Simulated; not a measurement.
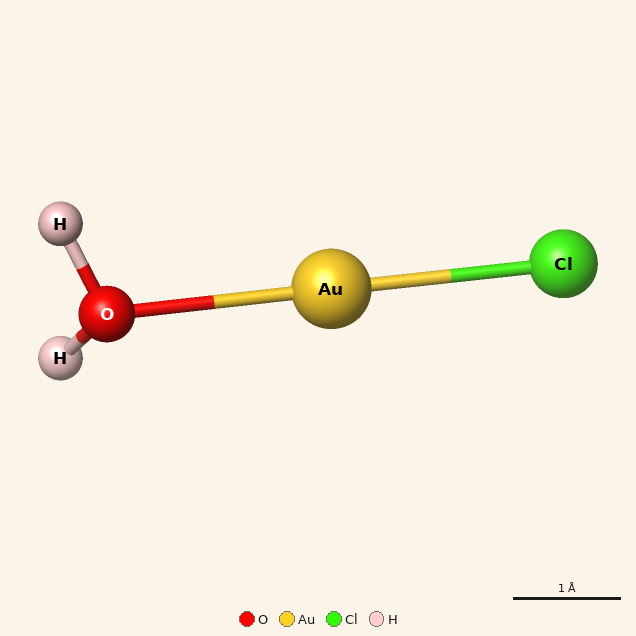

Starting geometry of the run.

The calculation was set up as follows.

```yaml
crystal:
  periodic: [false, false, false]
  atoms:
    - {symbol: O, position_ang: [-0.708963, 0.819452, -0.409727]}
    - {symbol: Au, position_ang: [0.766241, -0.466414, 0.470625]}
    - {symbol: Cl, position_ang: [2.295687, -1.782950, 1.385569]}
    - {symbol: H, position_ang: [-1.598471, 0.594716, -0.116809]}
    - {symbol: H, position_ang: [-0.704595, 0.761495, -1.371056]}
basis:
  gaussian: {orbitals: def2-SVP}
hamiltonian: {xc: {name: PBE}, dispersion: d3bj}
md: {timestep: 2 fs, n_steps: 20, ensemble: nvt_nose_hoover, temperature: 500, initial_velocities: maxwell_boltzmann, seed: 209}
```

Command:

```sh
dft run in.yaml --threads 2 --pin off --events-out ev --progress --plain --max-ram 32768MiB --backend cpu
```

What the program printed (its end):

```
mean field -18285.06048387 eV, -671.9635787230 hartree, gradient 1.9e-5 eV, S^2 0.000000; 0 other end points of the search recorded, 0 dependent functions left out
the calculation of the forces begins
reference -18285.06052082 eV, -671.9635800811 hartree; 23, 23 occupied and 51, 51 virtual orbitals, 774 factors
md step    19: t =    38.00 fs  T =   114.7 K  F+E_penalty+E_count = -18285.14296631 eV  E_kin = 0.044482 eV  conserved = -18285.10048906 eV  (27 SCF iters, 3 dispersion substeps)
these checks for a lower state are left out or cut short: starts, cluster_reference, orbital_swaps, neighbouring_geometries, increment
774 factors; their error is unknown
mean field -18285.08456396 eV, -671.9644636501 hartree, gradient 2.3e-5 eV, S^2 0.000000; 0 other end points of the search recorded, 0 dependent functions left out
the calculation of the forces begins
reference -18285.08460087 eV, -671.9644650066 hartree; 23, 23 occupied and 51, 51 virtual orbitals, 774 factors
774 factors; their error is unknown
mean field -18285.08456396 eV, -671.9644636501 hartree, gradient 2.3e-5 eV, S^2 0.000000; 1 other end points of the search recorded, 0 dependent functions left out
the calculation of the forces begins
reference -18285.08460087 eV, -671.9644650066 hartree; 23, 23 occupied and 51, 51 virtual orbitals, 774 factors
md step    20: t =    40.00 fs  T =   159.8 K  F+E_penalty+E_count = -18285.16711060 eV  E_kin = 0.061960 eV  conserved = -18285.10752979 eV  (26 SCF iters, 3 dispersion substeps)
Total energy: -18285.16714752 eV, -671.9674985398 hartree
Atom 0 at    -0.782243     0.911877    -0.595196 Å, force     0.797029    -0.254959     0.110200 eV/Å
Atom 1 at     0.752155    -0.459052     0.489552 Å, force     0.365402    -0.352743     0.107300 eV/Å
Atom 2 at     2.409732    -1.866953     1.376886 Å, force    -0.874513     0.732492    -0.413855 eV/Å
Atom 3 at    -1.725005     0.772749    -0.411209 Å, force    -0.280471    -0.177836     0.226233 eV/Å
Atom 4 at    -0.673249     0.632233    -1.525823 Å, force    -0.007447     0.053046    -0.029878 eV/Å
Dipole moment:    -1.120938     0.589501    -0.755478 e Å
```

The run converged.

The run behind this (5 atoms in its input) took 33 s of wall time on 2 threads (processor not recorded). The program was a development build.
